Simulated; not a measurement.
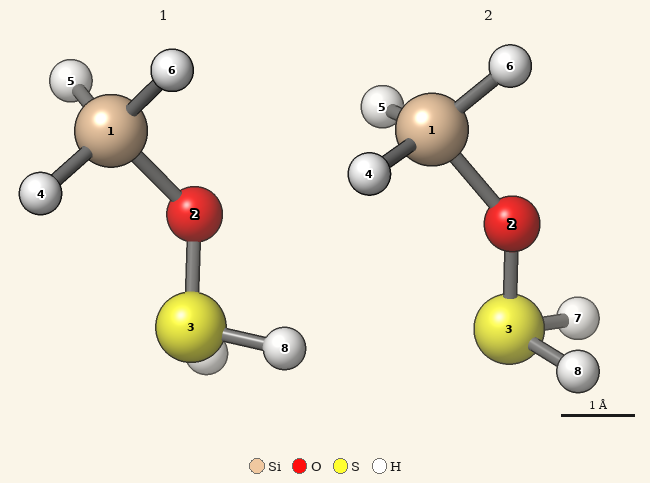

Two geometries of SiH₅SO (charge +1), drawn at one scale. One is the start of a relaxation, the other its converged end. The picture is a ball-and-stick view, seen from a free direction.

Method: RKS PBE0-D4/def2-TZVP. Settings: force threshold 0.005 eV/Å; at most 200 steps.

Q: Which one is relaxed?

A: Structure 1 is the relaxed one. H7 moves most after the best rigid fit: 0.80 Å. By element the largest moves are H 0.80 Å, S 0.38 Å, O 0.35 Å, Si 0.09 Å. Among the contacts that change: S3–H7 1.383 → 1.361 Å, Si1–H4 1.457 → 1.478 Å, Si1–H6 1.452 → 1.471 Å, Si1–H5 1.457 → 1.471 Å. Among the angles between lasting bonds that change: Si1–O2–S3 139.7° → 127.2°, O2–Si1–H6 93.2° → 103.3°, H4–Si1–H6 118.5° → 114.5°. Among other motions, groups turn about Si1–O2 by about 55°. The energy falls by 0.129 eV in 36 accepted moves (41 points after the start). Largest force component: 0.92 eV/Å at the start, 0.00049 eV/Å at the end. The line search rejected the trial steps at points 9, 15, 16, 19, 25 of the run, counted from 0. The forces were under the threshold at step 6 (counted from 0), but the run went on from there.

Time and hardware: the PBE0-D4/def2-TZVP relaxation behind this (8 atoms in its input) took 1.9 min (wall time) on 2 threads of Arm Neoverse V1. The command was `dft run in.yaml --threads 2 --pin off --events-out ev --progress --plain --max-ram 4352MiB`. The host was shared, and the program was a development build.
